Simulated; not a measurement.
**Single-point calculation, with input and output: Sc**

The run: single-point calculation of Sc (2 atoms in the cell). Method and program: DFT, LDA, norm-conserving pseudopotentials, the program's default files, scalar-relativistic.

The structure was built on a prototype by a generator; it need not be a known phase. It belongs to a series of runs on one base structure; here: shortest bond scaled by 0.64, norm-conserving files.

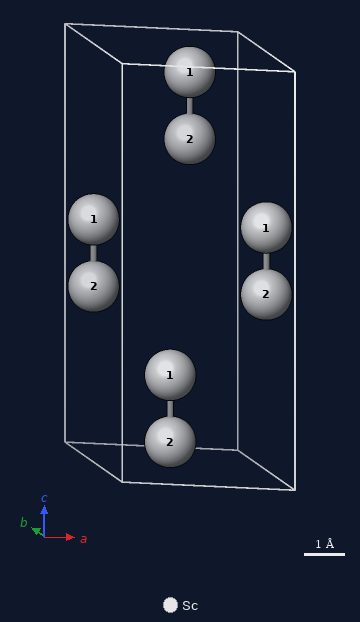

The input geometry (ball-and-stick view of the cell 3 times as large as that of the calculation, set on its symmetry axes, seen slightly off an axis; atoms are numbered from 1 in the order of the input).

**Input file**
```yaml
crystal:
  lattice:
    - [0.0, 3.138591468, 3.138591468]
    - [3.138591468, 0.0, 3.138591468]
    - [3.138591468, 3.138591468, 0.0]
  atoms:
    - { symbol: Sc, position: [-0.26, -0.08, -0.08] }
    - { symbol: Sc, position: [0.26, 0.08, 0.08] }
kpoints:
  mp_grid: { grid: [8, 8, 8] }
scf:
  occupations: { method: fermi_dirac, width: 0.05 }
hamiltonian:
  xc: lda
  pseudopotentials: { kind: nc }
output:
  forces: true
  stress: true
  eigenvalues: true
  efg: { contact_densities: true }
  populations: true
```

Launch command:
```bash
dft run input.yaml --threads 1 --pin off --max-ram 2048MiB --backend cpu --events-out ev --progress --plain --runs-dir out
```

**Log**
```
Error: output.efg without hamiltonian.pseudopotentials.kind: paw|paw_fr|all_electron or hamiltonian.pseudopotentials.kind: all_electron — the all-electron EFG reconstruction needs the PAW one-centre densities; drop the efg request, or set kind: paw (paw_fr under spin-orbit coupling) (under a functional that reads the kinetic-energy density, kind: paw is refused in some combinations and carries risks of its own in the rest: see hamiltonian.xc for the refusals and hamiltonian.pseudopotentials.kind for the risks, both in the input reference; kind: paw is refused beside gw.static_remainder)
```

**What the run reported**

```csv
quantity,value
outcome,refused by the program
space group (tolerance 0.01 Å),R-3m (166)
hardware,"1 thread of Arm Neoverse V2, 24 GiB of memory available, shared host"
```

The program refused the input: “output.efg without hamiltonian.pseudopotentials.kind: paw|paw_fr|all_electron or hamiltonian.pseudopotentials.kind: all_electron — the all-electron EFG reconstruction needs the PAW one-centre densities …”

Time and hardware: the run behind this (2 atoms in its input) lasted 0.02 s of wall time on one thread of Arm Neoverse V2. The machine was shared with other jobs. The program was a development build.
